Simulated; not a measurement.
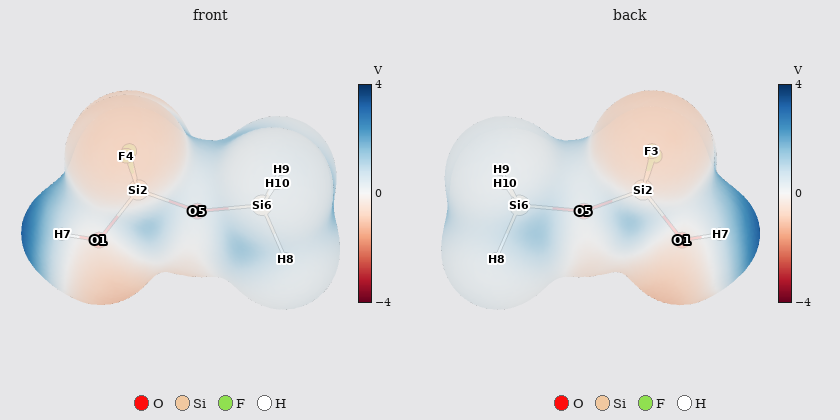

*F2H4O2Si2. The molecular electrostatic potential painted on the density surface at 0.002 e/bohr³, seen from the front and from behind; the colour scale runs from red (negative) to blue (positive).*

Geometry: PBE0-D4/def2-TZVP.

These are results of RKS PBE0-D4/def2-TZVPP, not measurements.

```xyz
10

O    -1.9095    0.6516    1.3169
Si   -0.3265    0.5797    1.0252
F     0.3046    2.0273    0.9567
F     0.4358   -0.1506    2.2020
O    -0.1075   -0.1920   -0.3479
Si    0.7843   -0.8658   -1.5485
H    -2.2173    1.0933    2.1090
H    -0.1512   -1.3642   -2.5830
H     1.6877    0.1579   -2.1282
H     1.5830   -1.9883   -0.9991
```

> Which sites attract a positive test charge, and which a negative one?

A positive charge is drawn to the negative regions and a negative charge to the positive ones. The most negative region (about −1.0 V) lies over O1, the most positive (about +3.1 V) over H7. O1 is a likely acceptor of a hydrogen bond.

Cost: the PBE0-D4/def2-TZVPP single point behind this (10 atoms in its input) needed 2.3 s of wall time on 4 threads of Intel Xeon Platinum 8581C. The command was `dft run in.yaml --threads 4 --pin off --events-out ev --progress --plain --max-ram 10444MiB`. The host was shared, and the program was a development build.
